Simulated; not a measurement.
# Sr2Re: a trial structure relaxed, part 2 of 3

Where does Sr2Re go from the start given, AlB2 type (P6/mmm, No. 191)?

DFT PBE, scalar-relativistic, plane waves, PAW. The steps go on from the part before.

### Step 3. A loose first relaxation

The input, input.yaml:

```yaml
crystal:
  lattice:
    - [4.3043739621, 0.0, 0.0]
    - [-2.1521869811, 3.7276971986, 0.0]
    - [0.0, 0.0, 4.6475798594]
  atoms:
    - { symbol: Sr, position: [0.3333333333, 0.6666666667, 0.5] }
    - { symbol: Sr, position: [0.6666666667, 0.3333333333, 0.5] }
    - { symbol: Re, position: [0.0, 0.0, 0.0] }
basis:
  ecutwfc: 420
kpoints:
  mp_grid: { grid: [6, 6, 4] }
hamiltonian:
  xc: pbe
scf:
  occupations: { method: gaussian, width: 0.1 }
  lower_state_search: "off"
output:
  forces: true
  stress: true
  eigenvalues: true
relax:
  adjacent_minimum: "off"
  f_tol: 0.04
  max_steps: 70
  cell: { stress_tol: 0.4 }
```

Command:

```bash
$ dft run input.yaml --threads 1 --pin off --max-ram 2560MiB --backend cpu --events-out ev --progress --plain --runs-dir out
```

Standard output:

```text
Warning: RAYON_NUM_THREADS=1 ignored (pool sized by the plan → 1); use --threads N
Engine: dft, x86_64-unknown-linux-gnu
Pseudopotentials: kind: paw
Pseudopotential: Sr, paw, valence charge 10, recommended cutoff 420 eV (normal), Sr.paw
Pseudopotential: Re, paw, valence charge 15, recommended cutoff 420 eV (normal), Re.paw
Functional definition: PBE
  parameter kappa = 0.804
  parameter beta = 0.06672455060314922
  exchange = pbe_x(kappa = kappa, mu = beta*pi^2/3)
  correlation = pbe_c(beta = beta)
Crystal: 3 atoms, lattice volume = 74.572 Å³
Basis set: ecut = 420 eV, 1473 PW (Γ), exchange–correlation on 60×60×64 points (8 copies of the dense FFT grid, shifted against one another)
Bands: 22, of which v1, the nominal top of the filled ones, is band 18 counted from 1 (17 counted from 0)
Symmetry: 24 space group operations
Space group: P6/mmm (ITA 191), of the structure as read, at distance tolerance 4.2e-5 Å
k-points: 21 of 144
Non-local potential: Sr, projectors of the file, l = 0: 3, l = 1: 2, l = 2: 2
Non-local potential: Re, projectors of the file, l = 0: 3, l = 1: 2, l = 2: 2, l = 3: 1
PAW form: soft (Blöchl's): semilocal exchange-correlation on the pseudo side does not see the compensation charge
PAW one-centre angular grid: Sr, 110 points (default); XC on 64 Gauss nodes
PAW one-centre angular grid: Re, 590 points (default); XC on 64 Gauss nodes
Initial density: superposition of atomic densities (neutral atoms: chi_scale 0, normalization atom), corrected by the library's trained network
Initial wavefunctions: pseudopotential atomic-orbital guess
Functional: x = pbe(κ = 0.804, μ = 0.2195149727645171), c = pbe(β = 0.06672455060314922)
SCF iter   1: F=—  HF=-17948.339878 eV  |F-HF|=—  |Δ(HF+E_count)|=         —  Δρ=1.53e-2  dr2=4.51e-1  ethr=1.77e-3  ⟨swp⟩=7.5  Hψ=2732  notcnv=0
preconditioner: auto → Kerker (q_TF=auto, 2.405 Å⁻¹)  [metal: Δε(μ)=0.073 eV  Ē_g=9.832 eV  σ=0.100 eV  W_gap=0.38  n_scr=20 (ndim 8)  ℏωp=19.1 eV  f_vac=0.000  D(μ)=3.73/eV (n_scr^D=28)]
SCF iter   2: F=—  HF=-17948.294497 eV  |F-HF|=—  |Δ(HF+E_count)|=   4.54e-2  Δρ=6.70e-3  dr2=8.79e-2  ethr=1.29e-3  ⟨swp⟩=1.0  Hψ=632  notcnv=0
SCF iter   3: F=—  HF=-17948.282545 eV  |F-HF|=—  |Δ(HF+E_count)|=   1.20e-2  Δρ=1.82e-3  dr2=3.67e-3  ethr=2.51e-4  ⟨swp⟩=2.0  Hψ=554  notcnv=0
SCF iter   4: F=—  HF=-17948.281843 eV  |F-HF|=—  |Δ(HF+E_count)|=   7.02e-4  Δρ=6.82e-4  dr2=8.68e-4  ethr=1.05e-5  ⟨swp⟩=2.0  Hψ=564  notcnv=0
SCF iter   5: F=—  HF=-17948.281736 eV  |F-HF|=—  |Δ(HF+E_count)|=   1.08e-4  Δρ=1.30e-4  dr2=2.28e-5  ethr=2.48e-6  ⟨swp⟩=2.0  Hψ=527  notcnv=0
SCF iter   6: F=—  HF=-17948.281598 eV  |F-HF|=—  |Δ(HF+E_count)|=   1.37e-4  Δρ=5.37e-5  dr2=2.85e-6  ethr=6.50e-8  ⟨swp⟩=2.5  Hψ=746  notcnv=0  defer=2
SCF iter   7: F=—  HF=-17948.281598 eV  |F-HF|=—  |Δ(HF+E_count)|=   4.30e-7  Δρ=1.51e-5  dr2=2.61e-7  ethr=8.14e-9  ⟨swp⟩=2.2  Hψ=579  notcnv=0  defer=2
SCF iter   8: F=-17948.281598 eV  HF=-17948.281598 eV  |F-HF|=3.15e-9  |Δ(HF+E_count)|=   2.94e-8  Δρ=3.35e-6  dr2=1.28e-8  ethr=2.86e-10  ⟨swp⟩=7.2  Hψ=2197  notcnv=0
SCF 1 converged in 8 iterations: F = -17948.281598 eV  dr2 = 1.28e-8
relax step   1: F+E_penalty+E_count = -17948.28159778 eV  Δ(F+E_penalty+E_count) = +0.000e0 eV  max|allowed force component| = 3.701e-16 eV/Å  Δτ_max = 0.0000 Å  P = +11.292 GPa  Ω = 74.572 Å³  (8 SCF iters, dr2 threshold 1.00e-7 eV, accepted)
Crystal: 3 atoms, lattice volume = 78.511 Å³
Basis set: ecut = 420 eV, 1533 PW (Γ), exchange–correlation on 60×60×64 points (8 copies of the dense FFT grid, shifted against one another)
Initial density: handed on by an earlier stage of this run
Initial wavefunctions: those handed on with the density
iter 1 solved again at ethr=2.40e-3 eV; its pass at ethr=3.10e-3 eV (dr2=8.39e-1 eV) is discarded
SCF iter   1: F=—  HF=-17949.640415 eV  |F-HF|=—  |Δ(HF+E_count)|=         —  Δρ=1.99e-2  dr2=8.41e-1  ethr=2.40e-3  ⟨swp⟩=1.0  Hψ=3051  notcnv=0
preconditioner: auto → Kerker (q_TF=auto, 2.385 Å⁻¹)  [metal: Δε(μ)=0.007 eV  Ē_g=11.263 eV  σ=0.100 eV  W_gap=0.04  n_scr=20 (ndim 8)  ℏωp=20.1 eV  f_vac=0.000  D(μ)=3.61/eV (n_scr^D=28)]
SCF iter   2: F=—  HF=-17949.562213 eV  |F-HF|=—  |Δ(HF+E_count)|=   7.82e-2  Δρ=8.83e-3  dr2=1.74e-1  ethr=2.40e-3  ⟨swp⟩=1.1  Hψ=465  notcnv=0
SCF iter   3: F=—  HF=-17949.536969 eV  |F-HF|=—  |Δ(HF+E_count)|=   2.52e-2  Δρ=1.72e-3  dr2=6.22e-3  ethr=4.97e-4  ⟨swp⟩=1.9  Hψ=550  notcnv=0
SCF iter   4: F=—  HF=-17949.535185 eV  |F-HF|=—  |Δ(HF+E_count)|=   1.78e-3  Δρ=5.73e-4  dr2=5.41e-4  ethr=1.78e-5  ⟨swp⟩=2.3  Hψ=659  notcnv=0
SCF iter   5: F=—  HF=-17949.535081 eV  |F-HF|=—  |Δ(HF+E_count)|=   1.03e-4  Δρ=1.19e-4  dr2=2.10e-5  ethr=1.55e-6  ⟨swp⟩=2.0  Hψ=567  notcnv=0
SCF iter   6: F=—  HF=-17949.534907 eV  |F-HF|=—  |Δ(HF+E_count)|=   1.75e-4  Δρ=3.58e-5  dr2=1.71e-6  ethr=5.99e-8  ⟨swp⟩=2.0  Hψ=704  notcnv=0
SCF iter   7: F=-17949.534907 eV  HF=-17949.534907 eV  |F-HF|=9.22e-8  |Δ(HF+E_count)|=   1.12e-7  Δρ=1.22e-5  dr2=1.70e-7  ethr=8.57e-10  ⟨swp⟩=7.1  Hψ=2214  notcnv=0
SCF 2 converged in 7 iterations: F = -17949.534907 eV  dr2 = 1.70e-7
relax step   2: F+E_penalty+E_count = -17949.53490685 eV  Δ(F+E_penalty+E_count) = -1.253e0 eV  max|allowed force component| = 8.327e-17 eV/Å  Δτ_max = 0.0000 Å  P = +5.952 GPa  Ω = 78.511 Å³  energy of the carried Pulay correction = -7.704e-4 eV  (7 SCF iters, dr2 threshold 3.00e-7 eV, accepted)
Crystal: 3 atoms, lattice volume = 79.583 Å³
Basis set: ecut = 420 eV, 1545 PW (Γ), exchange–correlation on 60×60×64 points (8 copies of the dense FFT grid, shifted against one another)
iter 1 solved again at ethr=3.86e-4 eV; its pass at ethr=3.10e-3 eV (dr2=1.35e-1 eV) is discarded
SCF iter   1: F=—  HF=-17950.379478 eV  |F-HF|=—  |Δ(HF+E_count)|=         —  Δρ=8.95e-3  dr2=1.36e-1  ethr=3.86e-4  ⟨swp⟩=1.0  Hψ=3017  notcnv=0
preconditioner: auto → Kerker (q_TF=auto, 2.379 Å⁻¹)  [metal: Δε(μ)=0.064 eV  Ē_g=11.283 eV  σ=0.100 eV  W_gap=0.32  n_scr=20 (ndim 8)  ℏωp=20.0 eV  f_vac=0.000  D(μ)=4.04/eV (n_scr^D=28)]
SCF iter   2: F=—  HF=-17950.369054 eV  |F-HF|=—  |Δ(HF+E_count)|=   1.04e-2  Δρ=4.37e-3  dr2=2.84e-2  ethr=3.86e-4  ⟨swp⟩=1.3  Hψ=469  notcnv=0
SCF iter   3: F=—  HF=-17950.366271 eV  |F-HF|=—  |Δ(HF+E_count)|=   2.78e-3  Δρ=8.22e-4  dr2=1.06e-3  ethr=8.12e-5  ⟨swp⟩=1.9  Hψ=490  notcnv=0
SCF iter   4: F=—  HF=-17950.366160 eV  |F-HF|=—  |Δ(HF+E_count)|=   1.11e-4  Δρ=2.14e-4  dr2=3.96e-5  ethr=3.02e-6  ⟨swp⟩=2.4  Hψ=612  notcnv=0
SCF iter   5: F=—  HF=-17950.365998 eV  |F-HF|=—  |Δ(HF+E_count)|=   1.63e-4  Δρ=6.65e-5  dr2=4.64e-6  ethr=1.13e-7  ⟨swp⟩=2.8  Hψ=800  notcnv=0
SCF iter   6: F=—  HF=-17950.365997 eV  |F-HF|=—  |Δ(HF+E_count)|=   5.03e-7  Δρ=1.67e-5  dr2=3.14e-7  ethr=1.33e-8  ⟨swp⟩=2.3  Hψ=661  notcnv=0
SCF iter   7: F=-17950.365997 eV  HF=-17950.365997 eV  |F-HF|=7.65e-9  |Δ(HF+E_count)|=   5.82e-9  Δρ=3.35e-6  dr2=1.87e-8  ethr=8.57e-10  ⟨swp⟩=5.9  Hψ=1950  notcnv=0
SCF 3 converged in 7 iterations: F = -17950.365997 eV  dr2 = 1.87e-8
relax step   3: F+E_penalty+E_count = -17950.36599702 eV  Δ(F+E_penalty+E_count) = -8.311e-1 eV  max|allowed force component| = 3.893e-17 eV/Å  Δτ_max = 0.0000 Å  P = +4.044 GPa  Ω = 79.583 Å³  energy of the carried Pulay correction = -1.003e-3 eV  (7 SCF iters, dr2 threshold 3.00e-7 eV, accepted)
[... from here on, the SCF cycles and remarks between the steps are left out ...]
relax step   4: F+E_penalty+E_count = -17950.98932290 eV  Δ(F+E_penalty+E_count) = -6.233e-1 eV  max|allowed force component| = 6.399e-17 eV/Å  Δτ_max = 0.0000 Å  P = +2.878 GPa  Ω = 79.886 Å³  energy of the carried Pulay correction = -1.096e-3 eV  (7 SCF iters, dr2 threshold 3.00e-7 eV, accepted)
relax step   5: F+E_penalty+E_count = -17951.54661124 eV  Δ(F+E_penalty+E_count) = -5.573e-1 eV  max|allowed force component| = 2.405e-16 eV/Å  Δτ_max = 0.0000 Å  P = +2.018 GPa  Ω = 79.324 Å³  energy of the carried Pulay correction = -1.033e-3 eV  (6 SCF iters, dr2 threshold 3.00e-7 eV, accepted)
relax step   6: F+E_penalty+E_count = -17952.10047479 eV  Δ(F+E_penalty+E_count) = -5.539e-1 eV  max|allowed force component| = 1.850e-16 eV/Å  Δτ_max = 0.0000 Å  P = +1.842 GPa  Ω = 77.561 Å³  energy of the carried Pulay correction = -7.508e-4 eV  (6 SCF iters, dr2 threshold 3.00e-7 eV, accepted)
relax step   7: F+E_penalty+E_count = -17952.62345442 eV  Δ(F+E_penalty+E_count) = -5.230e-1 eV  max|allowed force component| = 2.714e-16 eV/Å  Δτ_max = 0.0000 Å  P = +1.453 GPa  Ω = 75.756 Å³  energy of the carried Pulay correction = -4.539e-4 eV  (6 SCF iters, dr2 threshold 3.00e-7 eV, accepted)
relax step   8: F+E_penalty+E_count = -17952.96478027 eV  Δ(F+E_penalty+E_count) = -3.413e-1 eV  max|allowed force component| = 2.591e-16 eV/Å  Δτ_max = 0.0000 Å  P = +1.758 GPa  Ω = 73.262 Å³  energy of the carried Pulay correction = -1.355e-5 eV  (6 SCF iters, dr2 threshold 3.00e-7 eV, accepted)
relax step   9: F+E_penalty+E_count = -17953.03919834 eV  Δ(F+E_penalty+E_count) = -7.442e-2 eV  max|allowed force component| = 1.827e-16 eV/Å  Δτ_max = 0.0000 Å  P = +2.003 GPa  Ω = 71.320 Å³  energy of the carried Pulay correction = +3.302e-4 eV  (6 SCF iters, dr2 threshold 3.00e-7 eV, accepted)
relax step  10: F+E_penalty+E_count = -17953.06334231 eV  Δ(F+E_penalty+E_count) = -2.414e-2 eV  max|allowed force component| = 1.172e-16 eV/Å  Δτ_max = 0.0000 Å  P = -0.608 GPa  Ω = 74.294 Å³  energy of the carried Pulay correction = -2.377e-4 eV  (6 SCF iters, dr2 threshold 3.00e-7 eV, accepted)
relax step  11: F+E_penalty+E_count = -17953.06664226 eV  Δ(F+E_penalty+E_count) = -3.300e-3 eV  max|allowed force component| = 2.344e-16 eV/Å  Δτ_max = 0.0000 Å  P = -0.081 GPa  Ω = 73.602 Å³  energy of the carried Pulay correction = -1.074e-4 eV  (6 SCF iters, dr2 threshold 3.00e-7 eV, accepted)
relax step  12: F+E_penalty+E_count = -17953.19788351 eV  Δ(F+E_penalty+E_count) = -1.312e-1 eV  max|allowed force component| = 2.837e-16 eV/Å  Δτ_max = 0.0000 Å  P = +2.284 GPa  Ω = 73.602 Å³  stress off target by 3.52e0 GPa  SCF on the basis re-selected at this cell (its energy is not comparable with the rows above)  (6 SCF iters)
relax step  13: F+E_penalty+E_count = -17953.23318045 eV  Δ(F+E_penalty+E_count) = -3.530e-2 eV  max|allowed force component| = 2.220e-16 eV/Å  Δτ_max = 0.0000 Å  P = +0.432 GPa  Ω = 75.990 Å³  energy of the carried Pulay correction = -4.166e-4 eV  (6 SCF iters, dr2 threshold 3.00e-7 eV, accepted)
relax step  14: F+E_penalty+E_count = -17953.23384937 eV  Δ(F+E_penalty+E_count) = -6.689e-4 eV  max|allowed force component| = 3.701e-16 eV/Å  Δτ_max = 0.0000 Å  P = -0.127 GPa  Ω = 76.801 Å³  energy of the carried Pulay correction = -5.585e-4 eV  (6 SCF iters, dr2 threshold 3.00e-7 eV, accepted)
Basis set: ecut = 420 eV, 1527 PW (Γ), exchange–correlation on 80×80×40 points (8 copies of the dense FFT grid, shifted against one another)
iter 1 solved again at ethr=3.27e-6 eV; its pass at ethr=3.10e-3 eV (dr2=1.15e-3 eV) is discarded
SCF iter   1: F=—  HF=-17953.234485 eV  |F-HF|=—  |Δ(HF+E_count)|=         —  Δρ=7.98e-5  dr2=6.67e-7  ethr=3.27e-6  ⟨swp⟩=3.0  Hψ=3787  notcnv=0
eigensolver tolerance schedule: the retry pair's looser diagonalisation over-reported the residual by 1716.61 of it (diagonalisation noise at an unbounded share of the residual, at the tolerance the schedule requests for it); recorded, not acted on — ethr = c·dr2/N_el stays at c = 1.0e-1
preconditioner: auto → Kerker (q_TF=auto, 2.393 Å⁻¹)  [metal: Δε(μ)=0.099 eV  Ē_g=11.564 eV  σ=0.100 eV  W_gap=0.46  n_scr=14 (ndim 8)  ℏωp=20.3 eV  f_vac=0.000  D(μ)=1.02/eV (n_scr^D=6)]
SCF iter   2: F=—  HF=-17953.234418 eV  |F-HF|=—  |Δ(HF+E_count)|=   6.72e-5  Δρ=4.01e-5  dr2=1.76e-7  ethr=1.91e-9  ⟨swp⟩=2.9  Hψ=933  notcnv=0
SCF iter   3: F=—  HF=-17953.234419 eV  |F-HF|=—  |Δ(HF+E_count)|=   5.97e-7  Δρ=6.94e-6  dr2=6.43e-9  ethr=5.02e-10  ⟨swp⟩=2.0  Hψ=816  notcnv=0
iter 4 did not close the SCF: its close was put off for the readings that it lacked (scf_convergence_deferred on its scf_iter line)
SCF iter   4: F=-17953.234419 eV  HF=-17953.234419 eV  |F-HF|=4.73e-11  |Δ(HF+E_count)|=   1.74e-8  Δρ=9.25e-7  dr2=3.06e-10  ethr=1.84e-11  ⟨swp⟩=2.0  Hψ=826  notcnv=0
iter 5 did not close the SCF: its close was put off for the readings that it lacked (scf_convergence_deferred on its scf_iter line)
SCF iter   5: F=-17953.234419 eV  HF=-17953.234419 eV  |F-HF|=1.82e-11  |Δ(HF+E_count)|=  1.53e-10  Δρ=1.48e-7  dr2=3.73e-11  ethr=1.00e-12  ⟨swp⟩=2.0  Hψ=808  notcnv=0
SCF iter   6: F=-17953.234419 eV  HF=-17953.234419 eV  |F-HF|=7.28e-12  |Δ(HF+E_count)|=  1.09e-11  Δρ=4.51e-8  dr2=2.72e-12  ethr=1.00e-12  ⟨swp⟩=2.0  Hψ=1103  notcnv=0
SCF 15 converged in 6 iterations: F = -17953.234419 eV  dr2 = 2.72e-12
relax step  15: F+E_penalty+E_count = -17953.23441866 eV  Δ(F+E_penalty+E_count) = -5.693e-4 eV  max|allowed force component| = 3.639e-16 eV/Å  Δτ_max = 0.0000 Å  P = -0.127 GPa  Ω = 76.801 Å³  stress off target by 1.62e-1 GPa  SCF on the basis re-selected at this cell (its energy is not comparable with the rows above)  (6 SCF iters)
basis re-selected at this cell: Δ(F+E_penalty+E_count) = -5.693e-4 eV, ΔP = -0.000 GPa vs the last step (what re-selecting the basis moved, of the pressure what is left beyond the Pulay correction that the steps carried, after the strain that the cell walked since its last selection, with what the two solves' SCF thresholds leave and, on support functions, any second-order correction that the steps lacked; it is no measure of the basis error at this ecutwfc). The dense FFT grid was sized anew with the basis: this SCF ran on 40×40×20 points, the steps before it on 36×36×20, so part of this shift can come from that change (see relax.cell in the input reference). This SCF's stress stands 1.62e-1 GPa from its target on what of the cell is left free (relax.cell.stress_tol is 4.00e-1 GPa) and its largest allowed force component is 3.64e-16 eV/Å (relax.f_tol is 4.00e-2 eV/Å): within both
SCF converged after 6 iterations
Free energy (F): -17953.234419 eV
Harris-Foulkes:  -17953.234419 eV  (|F-HF|=7.28e-12)
Internal energy: -17953.229314 eV  (E = F + TS)
E sigma→0 (E₀):  -17953.231866 eV
Entropy (-TS):   -0.005105 eV (-1.702 meV/atom)
Fermi energy:    12.127013 eV
--- Per-component energies (eV) ---
  E_band       = -346.934134
  E_kinetic    = 1028.698576
  E_local      = -2457.653845  (includes V_loc(G=0)·N_el)
  E_nonlocal   = 457.252180
  E_hartree    = 737.351259
  E_xc         = -748.096059
  E_vxc        = -625.265500  (∫ρ·V_xc dr)
  E_paw        = -14048.880887  (= ΣΔE_a)
  E_vpaw       = -224.668025  (= ΣTr[D̂ρ^β])
  E_aug_tail   = -0.000075  (compensation charges beyond the density's cutoff)
  E_ewald      = -2921.900462
  E_smearing   = -0.005105  (= −TS)
  E_closure    = 0.000000  (closes the sum)
  Σ components = -17953.234419   (vs F -17953.234419, Δ=0.00e0)
--- Forces (eV/Å), atoms counted from 1 ---
  atom   1  Sr    -0.00000000    -0.00000000     0.00000000
  atom   2  Sr     0.00000000     0.00000000    -0.00000000
  atom   3  Re    -0.00000000     0.00000000     0.00000000
  max |Σ_I F_I| component: 1.85e-17 eV/Å
--- Stress (GPa, compression-positive) ---
       -0.162131       0.000000       0.000000
        0.000000      -0.162131      -0.000000
        0.000000      -0.000000      -0.056981
  P = ⅓ Tr σ = -0.1271 GPa (-1.271 kbar)
--- Band table (eV; the first three rows and the last of 21) ---
  k-point 0: bands = ["-66.9588", "-28.7946", "-28.7946", "-28.6389", "-23.5848", "-23.3339", "-5.9891", "-5.9891", "-5.0459", "-5.0459", "-4.4805", "-4.2955", "6.9672", "9.9915", "11.5370", "11.5370", "12.3801", "12.3801", "13.2257", "13.6319", "13.7814", "13.7814"]
  k-point 1: bands = ["-66.9508", "-28.8042", "-28.7783", "-28.7783", "-23.4054", "-23.1633", "-5.8315", "-5.7833", "-5.7833", "-5.5337", "-4.8893", "-4.8893", "8.4834", "11.1699", "11.1699", "11.2221", "11.2221", "11.6104", "14.2445", "14.2445", "14.9793", "14.9793"]
  k-point 2: bands = ["-66.9428", "-28.9659", "-28.7619", "-28.7619", "-23.2158", "-22.9835", "-6.9654", "-6.5958", "-5.5640", "-5.5640", "-4.7255", "-4.7255", "10.4113", "10.4113", "10.4707", "10.4707", "11.1083", "11.8973", "13.9069", "13.9069", "14.6595", "14.6595"]
  k-point 20: bands = ["-66.9428", "-28.9657", "-28.7620", "-28.7620", "-23.1014", "-23.1014", "-6.7807", "-6.7807", "-5.6845", "-5.1529", "-5.1529", "-4.5799", "9.5614", "10.5079", "10.5079", "12.0399", "12.0399", "12.4284", "12.4284", "12.9979", "14.7863", "15.3447"]
--- Relaxed structure (13 steps of the walk, 13 accepted, 2 SCFs on fresh bases) ---
  F+E_penalty+E_count = -17953.23441866 eV   max|allowed force component| = 3.639e-16 eV/Å   (the final SCF, on the basis selected at the relaxed cell)
  cell:  # Å, volume = 76.8010 Å³
    - [5.499878599986659, 3.688500186445934e-11, 4.8849096524991595e-29]
    - [-2.749939300025273, 4.763034585300398, 6.307296427335296e-18]
    - [4.997383910949733e-33, 7.863745975451573e-18, 2.9317706312707417]
  atoms:
    - { symbol: Sr, position: [0.33333333333333315, 0.6666666666666665, 0.49999999999999994] }
    - { symbol: Sr, position: [0.6666666666666663, 0.3333333333333333, 0.49999999999999994] }
    - { symbol: Re, position: [-3.111372682546932e-34, -6.422297169980874e-35, 1.8546030753437107e-68] }
```

Run time: 51 s. Hardware: 1 thread of Intel Xeon Platinum 8259CL at 2.50GHz (Skylake/Cascade Lake), shared host; peak memory 0.41 GiB.

Step by step:

| step | energy from step 1 (eV/cell) | largest force component (eV/Å) | pressure (GPa) | volume (Å³) |
| --- | --- | --- | --- | --- |
| 1 | 0.0000 | 0.0000 | 11.29 | 74.57 |
| 2 | -1.2533 | 0.0000 | 5.95 | 78.51 |
| 3 | -2.0844 | 0.0000 | 4.04 | 79.58 |
| 4 | -2.7077 | 0.0000 | 2.88 | 79.89 |
| 5 | -3.2650 | 0.0000 | 2.02 | 79.32 |
| 6 | -3.8189 | 0.0000 | 1.84 | 77.56 |
| 7 | -4.3419 | 0.0000 | 1.45 | 75.76 |
| 8 | -4.6832 | 0.0000 | 1.76 | 73.26 |
| 9 | -4.7576 | 0.0000 | 2.00 | 71.32 |
| 10 | -4.7817 | 0.0000 | -0.61 | 74.29 |
| 11 | -4.7850 | 0.0000 | -0.08 | 73.60 |
| 12 | -4.9163 | 0.0000 | 2.28 | 73.60 |
| 13 | -4.9516 | 0.0000 | 0.43 | 75.99 |
| 14 | -4.9523 | 0.0000 | -0.13 | 76.80 |
| 15 | -4.9528 | 0.0000 | -0.13 | 76.80 |

Step 1 is the start. Steps 12, 15 each repeat the geometry before them on a plane-wave basis chosen anew, so the energy can jump there without any move.

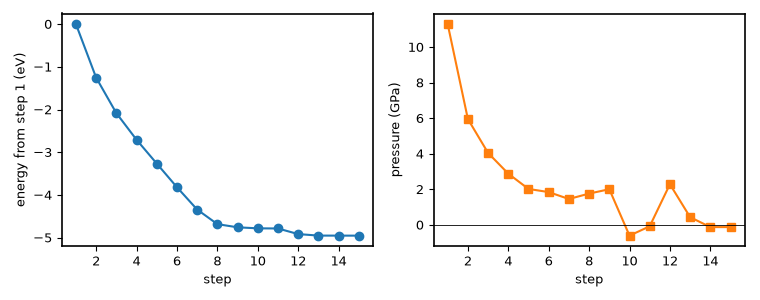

Energy and pressure along the relaxation.

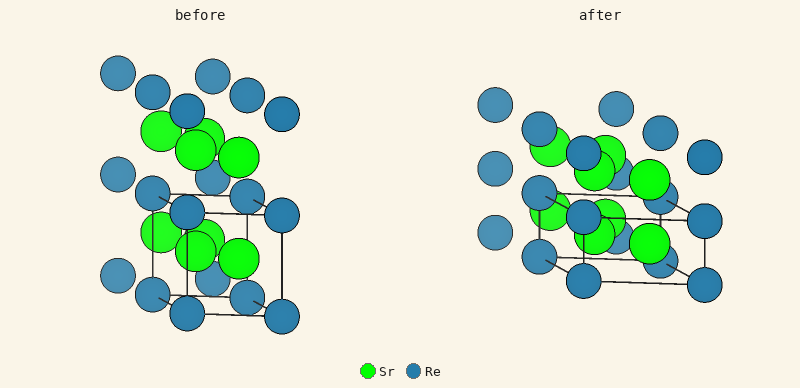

The structure before (left) and after (right) the relaxation, drawn at the same scale.

|  | before | after | change |
| --- | --- | --- | --- |
| a (Å) | 4.304 | 5.500 | +27.8 % |
| b (Å) | 4.304 | 5.500 | +27.8 % |
| c (Å) | 4.648 | 2.932 | -36.9 % |
| volume (Å³/atom) | 24.86 | 25.60 | +3.0 % |
| shortest distance (Å) | 2.485 | 2.932 | +18.0 % |
| space group (0.01 Å) | P6/mmm | P6/mmm | same |

Forces and stress were held to the start's 24 operations: a distortion of lower symmetry was not tested.

(Part 2 of 3 ends here.)
